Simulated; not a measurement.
# BP: one candidate of a structure search, part 2 of 2

The task: take a trial cell of BP to zero force and stress.

DFT PBE, scalar-relativistic, plane waves, PAW. The steps go on from the part before.

## Step 4: Relaxation on the finer mesh

The end of the coarse run is made exact in the group found at a tolerance of 0.06 Å and reduced to its primitive cell.

Contents of input.yaml:

```yaml
crystal:
  lattice:
    - [2.9675981548, 0.0, 0.0]
    - [-1.4837990774, 2.5700153902, 0.0]
    - [0.0, 0.0, 2.7181453358]
  atoms:
    - { symbol: B, position: [0.6666666667, 0.3333333333, 0.5] }
    - { symbol: P, position: [0.0, 0.0, 0.0] }
basis:
  ecutwfc: 420
kpoints:
  mp_grid: { grid: [24, 24, 20] }
hamiltonian:
  xc: pbe
scf:
  occupations: { method: gaussian, width: 0.1 }
output:
  forces: true
  stress: true
  eigenvalues: true
relax:
  adjacent_minimum: "off"
  f_tol: 0.01
  max_steps: 80
  cell: { stress_tol: 0.05 }
```

Run with:

```
$ dft run input.yaml --threads 1 --pin off --max-ram 2560MiB --backend cpu --events-out ev --progress --plain --runs-dir out
```

Output, cut to the lines that bear on the results:

```text
Warning: RAYON_NUM_THREADS=1 ignored (pool sized by the plan → 1); use --threads N
[...]
Pseudopotentials: kind: paw
Pseudopotential: B, paw, valence charge 3, recommended cutoff 420 eV (normal), B.paw
Pseudopotential: P, paw, valence charge 5, recommended cutoff 420 eV (normal), P.paw
Functional definition: PBE
[...]
Crystal: 2 atoms, lattice volume = 20.731 Å³
Basis set: ecut = 420 eV, 405 PW (Γ), exchange–correlation on 40×40×40 points (8 copies of the dense FFT grid, shifted against one another)
Bands: 8, of which v1, the nominal top of the filled ones, is band 4 counted from 1 (3 counted from 0)
Symmetry: 12 space group operations
Space group: P-6m2 (ITA 187), of the structure as read, at distance tolerance 2.7e-5 Å
k-points: 671 of 11520 (time reversal used)
[...]
SCF iter   1: F=—  HF=-909.842528 eV  |F-HF|=—  |Δ(HF+E_count)|=         —  Δρ=4.14e-3  dr2=2.00e-3  ethr=1.77e-3  ⟨swp⟩=5.3  Hψ=43121  notcnv=0
[...]
  atom   1  B      0.00000000    -0.00000000     0.00000000
  atom   2  P      0.00000000     0.00000000     0.00000000
[...]
--- Stress (GPa, compression-positive) ---
        0.031650      -0.000000       0.000000
       -0.000000       0.031650       0.000000
        0.000000       0.000000       0.005641
  P = ⅓ Tr σ = 0.0230 GPa (0.230 kbar)
--- Band table (eV; the first three rows and the last of 671) ---
  k-point 0: bands = ["-5.4058", "10.6221", "10.6221", "10.8526", "15.4368", "15.4368", "15.7324", "16.2979"]
[...]
--- Relaxed structure (5 steps of the walk, 5 accepted, 1 SCFs on fresh bases) ---
  F+E_penalty+E_count = -909.85011068 eV   max|allowed force component| = 8.142e-16 eV/Å   (the final SCF, on the basis selected at the relaxed cell)
  cell:  # Å, volume = 20.8362 Å³
    - [3.0061085271688768, 8.876936830398075e-33, 0.0]
    - [-1.5030542635844384, 2.603366351061271, 0.0]
    - [0.0, 0.0, 2.6624286316225994]
  atoms:
    - { symbol: B, position: [0.6666666666666666, 0.3333333333333333, 0.49999999999999994] }
    - { symbol: P, position: [-3.700743415524894e-17, 3.600168495603904e-33, 0.0] }
```

Run time: 34 s. Hardware: 1 thread of AMD EPYC 9R45 (Zen 5), shared host; peak memory 0.52 GiB.

Step by step:

| step | E - E(step 1) (eV/cell) | largest force component (eV/Å) | pressure (GPa) | volume (Å³) |
| --- | --- | --- | --- | --- |
| 1 | 0.0000 | 0.0000 | 0.30 | 20.73 |
| 2 | -0.0058 | 0.0000 | -0.15 | 20.83 |
| 3 | -0.0071 | 0.0000 | -0.12 | 20.86 |
| 4 | -0.0071 | 0.0000 | -0.05 | 20.84 |
| 5 | -0.0071 | 0.0000 | 0.01 | 20.84 |
| 6 | -0.0073 | 0.0000 | 0.02 | 20.84 |

Step 1 is the start. Step 6 repeats the geometry before it on a plane-wave basis chosen anew for that cell, so its energy need not be comparable with the rows above.

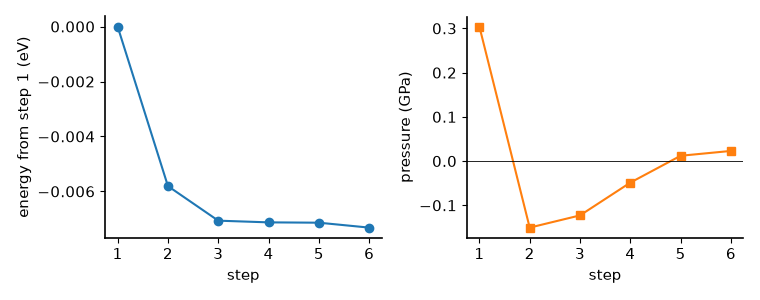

Energy and pressure along the relaxation.

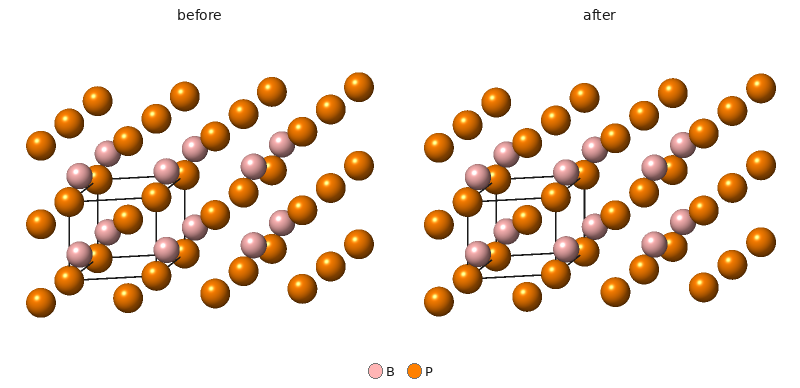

Before and after, at one scale. The change is too small to see at this scale.

|  | before | after | change |
| --- | --- | --- | --- |
| a (Å) | 2.968 | 3.006 | +1.3 % |
| b (Å) | 2.968 | 3.006 | +1.3 % |
| c (Å) | 2.718 | 2.662 | -2.0 % |
| volume (Å³/atom) | 10.37 | 10.42 | +0.5 % |
| shortest distance (Å) | 2.187 | 2.187 | 0.0 % |
| space group (0.01 Å) | P-6m2 | P-6m2 | same |

Forces and stress were held to the start's 12 operations: a distortion of lower symmetry was not tested.

## Step 5: The same system, input altered

Contents of input.yaml:

```yaml
crystal:
  lattice:
    - [1.59076349, 0.0, 0.0]
    - [-0.79538175, 1.3776416, 0.0]
    - [0.0, 0.0, 1.408896]
  atoms:
    - { symbol: B, position: [0.6666666667, 0.3333333333, 0.5] }
    - { symbol: P, position: [0.0, 0.0, 0.0] }
basis:
  ecutwfc: 420
kpoints:
  mp_grid: { grid: [24, 24, 20] }
hamiltonian:
  xc: pbe
scf:
  occupations: { method: gaussian, width: 0.1 }
  max_iter: 100
output:
  forces: true
  eigenvalues: true
  stress: true
```

Run with:

```
$ dft run input.yaml --threads 1 --pin off --max-ram 2560MiB --backend cpu --events-out ev --progress --plain --runs-dir out
```

Output, cut to the lines that bear on the results:

```text
Warning: RAYON_NUM_THREADS=1 ignored (pool sized by the plan → 1); use --threads N
[...]
[... 4 set-up lines as earlier in the session ...]
[...]
Crystal: 2 atoms, lattice volume = 3.088 Å³
Basis set: ecut = 420 eV, 71 PW (Γ), exchange–correlation on 24×24×20 points (8 copies of the dense FFT grid, shifted against one another)
Bands: 8, of which v1, the nominal top of the filled ones, is band 4 counted from 1 (3 counted from 0)
[... 1 set-up line as earlier in the session ...]
Space group: P-6m2 (ITA 187), of the structure as read, at distance tolerance 1.5e-5 Å
k-points: 671 of 11520 (time reversal used)
[...]
SCF iter   1: F=—  HF=-935.287361 eV  |F-HF|=—  |Δ(HF+E_count)|=         —  Δρ=4.55e0  dr2=2.47e2  ethr=1.77e-3  ⟨swp⟩=10.4  Hψ=71679  notcnv=0  defer=28
[...]
SCF iter   7: F=-796.181346 eV  HF=-796.181346 eV  |F-HF|=1.47e-9  |Δ(HF+E_count)|=   3.04e-6  Δρ=1.74e-5  dr2=2.50e-9  ethr=1.25e-9  ⟨swp⟩=16.7  Hψ=68955  notcnv=0
[...]
SCF converged after 7 iterations
Free energy (F): -796.181346 eV
[...]
E sigma→0 (E₀):  -796.180898 eV
Entropy (-TS):   -0.000896 eV (-0.448 meV/atom)
Fermi energy:    70.128217 eV
[...]
--- Forces (eV/Å), atoms counted from 1 ---
  atom   1  B      0.00000000     0.00000000     0.00000000
  atom   2  P     -0.00000000    -0.00000000     0.00000000
[...]
--- Stress (GPa, compression-positive) ---
     9504.578665       0.000000       0.000000
        0.000000    9504.578665       0.000000
        0.000000       0.000000   10338.770015
  P = ⅓ Tr σ = 9782.6424 GPa (97826.424 kbar)
--- Band table (eV; the first three rows and the last of 671) ---
  k-point 0: bands = ["27.2434", "67.1241", "67.1241", "67.2088", "75.1595", "89.3493", "89.3493", "94.9809"]
[...]
```

Wall time 4.3 s (1 thread of AMD EPYC 9R45 (Zen 5), shared host); peak memory 0.34 GiB.

## Step 6: Can this result be trusted?

This run ends as converged. It gives a pressure of 9783 GPa, far from the sound run.

The structure is shrunk by the factor 0.529 between bohr and ångström. The shortest distance in the input is 1.16 Å, between atoms 1 (B) and 2 (P).

Remedy: give the lengths in the unit that the input reads.

| run | ending | energy change | pressure (GPa) | gap (eV) | force (eV/Å) | cycles | time |
| --- | --- | --- | --- | --- | --- | --- | --- |
| step 4 | converged | 0 | 0.0 | 0.00 | 0.00 | - | 34 s |
| altered | converged | +56.83 eV/atom | 9782.6 | 0.00 | 0.00 | 7 | 4.3 s |

Changing the structure moves the energy by +56.83 eV/atom, and the pressure goes from 0.0 to 9782.6 GPa.

## Step 7: Summary of results

The summary covers parts 1 to 2. Changes of volume or cell count from the first structure of part 1.

| quantity | value |
| --- | --- |
| symmetry at the end (tolerance 0.05 Å) | space group P-6m2 (No. 187) |
| conventional cell | a = 3.006 Å, b = 3.006 Å, c = 2.662 Å, α = 90.00°, β = 90.00°, γ = 120.00° |
| volume | 10.42 Å³/atom |
| energy over the elements, black P | +0.87 eV/atom |
| gap on the mesh | none (metal) |

The space group P-6m2 (No. 187) is kept, and the volume per atom shrinks by 7.3 % from the first guess. The formation energy is positive, so the separate elements lie lower. No finished test with a distortion of lower symmetry is shown, so the end may be a saddle point.
